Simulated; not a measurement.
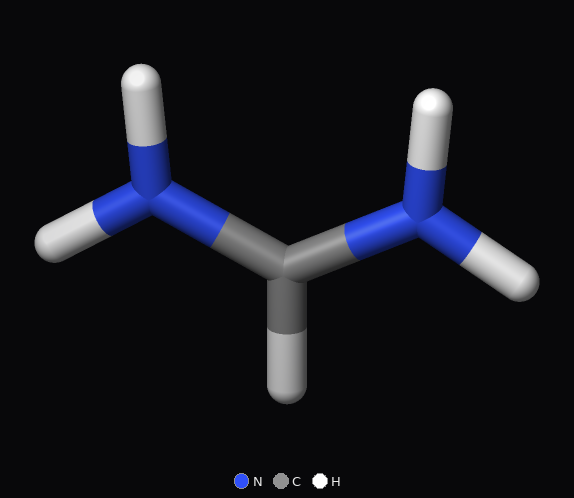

Starting geometry of the run.

The calculation was set up as follows.

```yaml
crystal:
  periodic: [false, false, false]
  atoms:
    - {symbol: N, position_ang: [-0.527853, 0.788767, -0.685615]}
    - {symbol: C, position_ang: [-0.031957, 0.209335, 0.371852]}
    - {symbol: N, position_ang: [0.553234, -0.955628, 0.389295]}
    - {symbol: H, position_ang: [-0.499907, 0.372804, -1.606005]}
    - {symbol: H, position_ang: [-0.964208, 1.694423, -0.604491]}
    - {symbol: H, position_ang: [-0.112815, 0.740563, 1.315269]}
    - {symbol: H, position_ang: [0.908239, -1.326868, 1.257253]}
    - {symbol: H, position_ang: [0.675258, -1.523387, -0.437557]}
basis:
  gaussian: {orbitals: def2-SVP}
total_charge: 1
hamiltonian: {xc: {name: PBE}}
md: {timestep: 1 fs, n_steps: 50, ensemble: nvt_nose_hoover, temperature: 300, initial_velocities: maxwell_boltzmann, seed: 938}
```

Command:

```sh
dft run in.yaml --threads 2 --pin off --events-out ev --progress --plain --max-ram 32768MiB --backend cpu
```

Result (its end):

```
mean field -4084.13251894 eV, -150.0891017466 hartree, gradient 2.5e-5 eV, S^2 0.000000; 1 other end points of the search recorded, 0 dependent functions left out
the calculation of the forces begins
reference -4084.13254518 eV, -150.0891027108 hartree; 12, 12 occupied and 55, 55 virtual orbitals, 792 factors
md step    50: t =    50.00 fs  T =   151.5 K  F+E_penalty+E_count = -4084.13251894 eV  E_kin = 0.117513 eV  conserved = -4084.02931676 eV  (45 SCF iters)
Total energy: -4084.13254518 eV, -150.0891027108 hartree
Atom 0 at    -0.512365     0.804504    -0.685322 Å, force    -1.607327     0.813676    -2.240111 eV/Å
Atom 1 at    -0.040490     0.229991     0.366907 Å, force     1.498185    -2.522379     0.828889 eV/Å
Atom 2 at     0.551939    -0.978692     0.399202 Å, force    -0.889212     1.738221    -0.482944 eV/Å
Atom 3 at    -0.488843     0.305650    -1.610029 Å, force    -0.081426     0.598121     0.694029 eV/Å
Atom 4 at    -1.163475     1.634838    -0.627906 Å, force     0.932516    -0.810614     0.009056 eV/Å
Atom 5 at    -0.082413     0.720313     1.311702 Å, force    -0.213510     0.890644     1.192090 eV/Å
Atom 6 at     1.041075    -1.322519     1.214270 Å, force     0.146864    -0.107593     0.562859 eV/Å
Atom 7 at     0.604673    -1.525065    -0.446388 Å, force     0.213911    -0.600075    -0.563868 eV/Å
Dipole moment:    -0.062980    -0.016846    -0.094577 e Å
```

The calculation finished and met its thresholds.

The calculation behind this (8 atoms in its input) took 61 s of wall time on 2 threads (processor not recorded). The program was a development build.
